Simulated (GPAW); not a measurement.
# Collinear magnetic orders of free-standing triangular Ni monolayer, spacing 2.629 A with GPAW, part 2 of 2

A self-consistent run ends on one state, which hangs on the start. Several orders of free-standing triangular Ni monolayer, spacing 2.629 A are started in GPAW and their energies compared.

GPAW 26.7.0; revPBE; plane waves with GPAW's PAW setups, scalar-relativistic.

So far. Step 2 (Run 1 (ferro +)): After 15 cycles the largest moment stands at 0.935 μB.

### 3. Start 2: antiferro q=(0,1/2,0) +-

An opposed order shows whether the pairs that it reverses prefer unlike signs.

The cell is doubled to 2 atoms to hold this order. Its mesh is chosen so that both cells sample the same points.

order2.py reads:

```python
import json
import numpy as np
from ase import Atoms
from ase.parallel import paropen, parprint
from gpaw import GPAW

atoms = Atoms(['Ni', 'Ni'],
    cell=[[2.629, 0.0, 0.0],
         [-2.629, 4.553562, 0.0],
         [0.0, 0.0, 14.0]],
    scaled_positions=[[0.0, 0.0, 0.5],
         [0.0, 0.5, 0.5]],
    pbc=True,
    magmoms=[1.0, -1.0])
atoms.calc = GPAW(mode={'name': 'pw', 'ecut': 550},
    xc='revPBE',
    kpts={'size': (12, 6, 1), 'gamma': True},
    occupations={'name': 'fermi-dirac', 'width': 0.1},
    convergence={'density': 1e-05, 'energy': 1e-05},
    maxiter=200,
    symmetry={'tolerance': 1e-4},
    txt='order2.txt')
e = atoms.get_potential_energy(force_consistent=True)
res = {'free_energy': e, 'energy_sigma0': atoms.get_potential_energy(), 'fermi_energy': atoms.calc.get_fermi_level()}
res['moments'] = atoms.get_magnetic_moments().tolist()
res['total'] = atoms.get_magnetic_moment()
parprint('site moments (muB):', np.round(res['moments'], 3))
parprint(f"total moment: {res['total']:.3f} muB")
parprint(f'free energy: {e:.6f} eV')
atoms.calc.write('order2.gpw')
with paropen('results.json', 'w') as f:
    json.dump(res, f)
```

The run is started by

```
> OMP_NUM_THREADS=1 python3 order2.py > order2.log
```

Numbers of over 12 decimals in the logs are rounded to 6 here.

The program printed:

```text
site moments (muB): [ 0.696 -0.695]
total moment: 0.000 muB
free energy: -10.907199 eV

--- order2.txt ---
Input parameters:
  mode=PW(ecut=550),
  convergence={'density': 1e-05, 'energy': 1e-05},
  kpts=MonkhorstPack(size=(12, 6, 1), gamma=True),
  maxiter=200,
  occupations=Occupations(name='fermi-dirac', width=0.1),
  symmetry=Symmetry(tolerance=0.0001),
  xc=XC(name='revPBE')

Diagonalizing LCAO Hamiltonian
Converting LCAO to pw mode

         Ni
          Ni

Atoms  # Å, Bohr magnetons
|   | symbol |         x |        y |        z |    initial magnetic moments |
|---|--------|-----------|----------|----------|-----------------------------|
| 0 |     Ni |  0.000000 | 0.000000 | 7.000000 | ( 0.0000,  0.0000,  1.0000) |
| 1 |     Ni | -1.314500 | 2.276781 | 7.000000 | ( 0.0000,  0.0000, -1.0000) |

Unit cell  # Å
| periodic |         x |        y |         z |   lengths |     angles |
|----------|-----------|----------|-----------|-----------|------------|
|      yes |  2.629000 | 0.000000 |  0.000000 |  2.629000 |  90.000000 |
|      yes | -2.629000 | 4.553562 |  0.000000 |  5.258000 |  90.000000 |
|      yes |  0.000000 | 0.000000 | 14.000000 | 14.000000 | 119.999998 |

Number of symmetries: 4

BZ-sampling:
  Number of BZ points: 72
  Number of IBZ points: 38

  Monkhorst-Pack size: [12, 6, 1]
  Monkhorst-Pack shift: [0.041667, 0.083333, 0.0]

Plane wave coefficients: 4944
Cutoff: 550.0 eV

Spin-components: 2 (collinear spins)
Bands:           24
Projectors:      12
Spin-degeneracy: 1
Datatype:        complex128

Parallelization:
  kpt:    1
  domain: 1
  band:   1

Density:
  Valence electrons: 32.0
  Components: 2
  Grid points: [15 30 80]
  Charge: 0.0  # |e|

Potential:
  Grid points: [15 30 80]

[... setups left out ...]
Reference energy: -82743.951333  # eV

eigensolver:
  PPCG
  Converge bands: occupied
  niter=2

density mixing:
  MSR1-Mixer
  Pratt-step length: 0.05
  Maximum mixing coefficient: 0.75
  Old densities: 10
  SVD Regularization: 0.005
  Good broyden scale: 1.0
  Trust region scale: 1.0
  Backstep threshold: 4.0
  History deletion threshold: 6.0
  Fourier metric: weight=20.0, sigma=0.015

occupation numbers:
  Fermi-Dirac:
    width: 0.1000  # eV

poisson solver:
  ecut: 4400.0  # eV

xc functional:
  name: revPBE with 2 nearest neighbor stencil

convergence criteria:
- Maximum integral of absolute [dens]ity change: 1e-05 electrons / valence electron
- Maximum [total energy] change in last 3 cyles: 1e-05 eV / valence electron
- Maximum integral of absolute [eigenst]ate change: 4e-08 eV^2 / valence electron
maximum number of iterations: 200

SCF iterations
|iter     |      energy | eigst |  dens |  magmom |
|---------|-------------|-------|-------|---------|
|iter:   1|       0s |  -12.037326 | +0.24 |       |  +0.0000|
|iter:   2|       6s |  -11.372843 | -0.89 | -0.98 |  +0.0000|
|iter:   3|      12s |  -10.752115 | -1.27 | -1.12 |  +0.0000|
|iter:   4|      18s |  -10.747737 | -2.35 | -1.64 |  -0.0000|
|iter:   5|      24s |  -10.759503 | -2.28 | -1.73 |  +0.0000|
|iter:   6|      30s |  -10.763879 | -3.24 | -2.21 |  -0.0000|
|iter:   7|      37s |  -10.769535 | -3.33 | -2.35 |  +0.0010|
|iter:   8|      43s |  -10.776324 | -3.82 | -2.40 |  -0.0046|
|iter:   9|      49s |  -10.770017 | -3.93 | -1.78 |  +0.0001|
|iter:  10|      55s |  -10.770707 | -4.75 | -2.90 |  +0.0001|
|iter:  11|      61s |  -10.771590 | -4.77 | -3.17 |  +0.0001|
|iter:  12|      67s |  -10.772301 | -5.21 | -3.49 |  +0.0001|
|iter:  13|      73s |  -10.773515 | -4.74 | -3.45 |  +0.0001|
|iter:  14|      79s |  -10.775262 | -4.51 | -3.56 |  +0.0002|
|iter:  15|      86s |  -10.776403 | -4.76 | -3.49 |  +0.0002|
|iter:  16|      92s |  -10.777671 | -4.68 | -3.69 |  +0.0005|
|iter:  17|      98s |  -10.777737 | -5.95 | -3.00 |  +0.0005|
|iter:  18|     104s |  -10.777287 | -5.69 | -3.11 |  +0.0003|
|iter:  19|     110s |  -10.777452 | -6.07 | -3.87 |  +0.0003|
|iter:  20|     117s |  -10.777143c| -6.08 | -4.16 |  +0.0003|
|iter:  21|     123s |  -10.777221c| -6.71 | -4.31 |  +0.0003|
|iter:  22|     129s |  -10.776995c| -6.37 | -4.31 |  +0.0003|
|iter:  23|     135s |  -10.776993c| -7.59c| -4.75 |  +0.0003|
|iter:  24|     138s |  -10.776988c| -7.48c| -5.07c|  +0.0004|

Converged in 24 steps
Energy contributions relative to reference atoms: (reference = -82743.951333)

Energy contributions:
  Kinetic:           6.537248
  Coulomb:          -4.671041
  Zero:              0.240076
  External:          0.000000
  Xc:              -12.753059
  Entropy:          -0.260422
  Spinorbit:         0.000000
  ----------------------------
  Free energy:     -10.907199
  Extrapolated:    -10.776988

dipole moment: (-5.300569, -9.180869, 0.000007)  # |e|*Ang

Total magnetic moment: (0.000000, 0.000000, 0.000366)

Local magnetic moments
|        x |        y |         z |
|----------|----------|-----------|
| 0.000000 | 0.000000 |  0.695897 |  # Ni   0
| 0.000000 | 0.000000 | -0.695493 |  # Ni   1

Fermi level: -3.322
Eigenvalues  # (at kpt = [-0.000, 0.000, 0.000])
| band index |      eig [eV] | occ [0-1] |      eig [eV] | occ [0-1] |
|------------|---------------|-----------|---------------|-----------|
|          0 |       -66.809 |     1.000 |       -66.808 |     1.000 |
|        ... |               |           |               |           |
|          7 |        -5.939 |     1.000 |        -5.939 |     1.000 |
|          8 |        -4.859 |     1.000 |        -4.859 |     1.000 |
|          9 |        -4.556 |     1.000 |        -4.556 |     1.000 |
|         10 |        -4.547 |     1.000 |        -4.547 |     1.000 |
|         11 |        -4.454 |     1.000 |        -4.454 |     1.000 |
|         12 |        -4.160 |     1.000 |        -4.160 |     1.000 |
|         13 |        -3.553 |     0.910 |        -3.553 |     0.910 |
|         14 |        -3.368 |     0.611 |        -3.367 |     0.611 |
|         15 |        -3.087 |     0.087 |        -3.087 |     0.087 |
|         16 |        -3.069 |     0.073 |        -3.068 |     0.073 |
|         17 |        -1.988 |     0.000 |        -1.988 |     0.000 |
|         18 |        -1.062 |     0.000 |        -1.062 |     0.000 |
|         19 |         1.377 |     0.000 |         1.377 |     0.000 |
|         20 |         2.310 |     0.000 |         2.310 |     0.000 |
|         21 |         2.378 |     0.000 |         2.378 |     0.000 |
|         22 |         3.001 |     0.000 |         3.001 |     0.000 |
|         23 |         4.982 |     0.000 |         4.981 |     0.000 |

No gap
No difference between direct/indirect transitions
```

Run time: 2.5 min. Hardware: 1 MPI rank of Intel Xeon 6975P-C (Granite Rapids), shared host; peak memory 0.4 GiB.

Spin moment in the augmentation sphere by atom:

```tsv
atom	spin moment in the augmentation sphere (μB)
Ni1	0.696
Ni2	-0.695
```

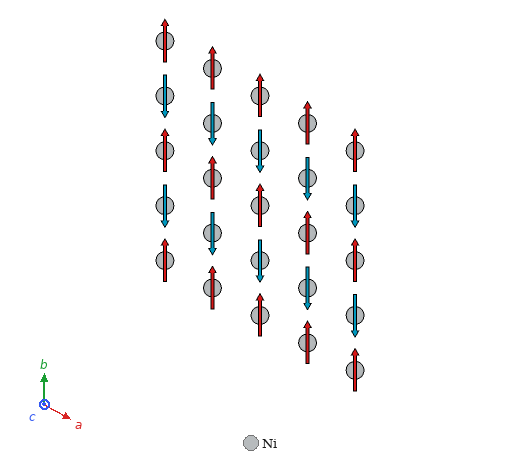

Spin moment in the augmentation sphere as arrows, the longest 0.696 μB. Up and down stand for the sign. Arrows give size and sign along the axis of quantisation, drawn up and down the page. The two directions have two colours. 4×2×1 cells are drawn. Some periodic images of atoms are drawn too.

Read from the output:

```yaml
magnetization: 0 μB
final_state: antiferromagnetic
```

It lies 88.1 meV a seeded atom over the first start, and its largest moment is 0.696 μB against 0.935 μB.

### 4. Start 3: no spin polarisation

This run holds no moments, which gives a state to set the others against.

nospin.py reads:

```python
import json
import numpy as np
from ase import Atoms
from ase.parallel import paropen, parprint
from gpaw import GPAW

atoms = Atoms(['Ni'],
    cell=[[2.629, 0.0, 0.0],
         [-1.3145, 2.276781, 0.0],
         [0.0, 0.0, 14.0]],
    scaled_positions=[[0.0, 0.0, 0.5]],
    pbc=True)
atoms.calc = GPAW(mode={'name': 'pw', 'ecut': 550},
    xc='revPBE',
    kpts={'size': (12, 12, 1), 'gamma': True},
    occupations={'name': 'fermi-dirac', 'width': 0.1},
    convergence={'density': 1e-05, 'energy': 1e-05},
    maxiter=200,
    symmetry={'tolerance': 1e-4},
    txt='nospin.txt')
e = atoms.get_potential_energy(force_consistent=True)
res = {'free_energy': e, 'energy_sigma0': atoms.get_potential_energy(), 'fermi_energy': atoms.calc.get_fermi_level()}
parprint(f'free energy: {e:.6f} eV')
atoms.calc.write('nospin.gpw')
with paropen('results.json', 'w') as f:
    json.dump(res, f)
```

The run is started by

```
> OMP_NUM_THREADS=1 python3 nospin.py > nospin.log
```

The program printed:

```text
free energy: -5.421181 eV

--- nospin.txt ---
Input parameters:
  mode=PW(ecut=550),
  convergence={'density': 1e-05, 'energy': 1e-05},
  kpts=MonkhorstPack(size=(12, 12, 1), gamma=True),
  maxiter=200,
  occupations=Occupations(name='fermi-dirac', width=0.1),
  symmetry=Symmetry(tolerance=0.0001),
  xc=XC(name='revPBE')

Diagonalizing LCAO Hamiltonian
Converting LCAO to pw mode

       Ni

Atoms  # Å, Bohr magnetons
[...]
|------------|---------------|-----------|
|          0 |       -66.354 |     2.000 |
|          1 |       -66.354 |     2.000 |
|          2 |       -65.957 |     2.000 |
|          3 |        -8.164 |     2.000 |
|          4 |        -4.541 |     2.000 |
[...]
|          8 |        -3.430 |     0.743 |
|          9 |        -1.986 |     0.000 |
|         10 |         1.382 |     0.000 |
|         11 |         2.383 |     0.000 |

No gap
No difference between direct/indirect transitions


[key lines of the parts left out:]
Free energy:      -5.421181
Converged in 13 steps
dipole moment: (-2.647963, -4.586407, 0.000002)  # |e|*Ang
Fermi level: -3.483
```

Run time: 7 s. Hardware: 1 MPI rank; peak memory 0.17 GiB.

Numbers from this step:

| Item | Value |
| --- | --- |
| final state | non-magnetic (no spin polarisation) |

It lies 121 meV a seeded atom over the first start.

### 5. Energies of the orders

These are free energies at a smearing of 0.1 eV, so its entropy term is in the differences. They are divided by the number of seeded atoms, so that cells of unlike size compare. Wavevectors q in the names are fractions of the reciprocal vectors of the first run's cell.

Orders:

```tsv
start	final state	typed order kept	energy over the lowest (meV a seeded atom)	largest site moment (μB)	net moment (μB a primitive cell)	mesh matched	CPU time (s)
ferro +	ferromagnetic	yes	0	0.9353	0.8514	yes	13.33
antiferro q=(0,1/2,0) +-	antiferromagnetic	yes	88.15	0.6959	1.83e-4	yes	149.2
no spin polarisation	non-magnetic	-	120.6	0	0	yes	6.89
```

### 6. Results

```
lowest state found                 : ferromagnetic (typed ferro +)
largest site moment                : 0.935 μB
next state                         : antiferromagnetic, 88.1 meV a seeded atom higher
energy gained by spin polarisation : 121 meV a seeded atom
```

**Reading.** The lowest state found is ferromagnetic, reached from the start ferro +, with moments up to 0.935 μB. The next state costs 88 meV a seeded atom. This is the lowest of 3 finished starts, no proof of the ground state.

[Logs and program files are shortened in this print: banners, set-up blocks, solver, clock and traceback lines can be left out without a mark of their own.]

[Logs are printed without paths, hosts, clocks, repeated set-up lines and the standing remarks that a program may print on its own settings, such as how far it seeks lower states.]

[Hosts, paths, dates, database ids (printed as entryN), source tags and the programs' standing remarks are cut or masked in the printed files.]

[Where a cell is said to come from a database of computed structures, the database is the Materials Project.]
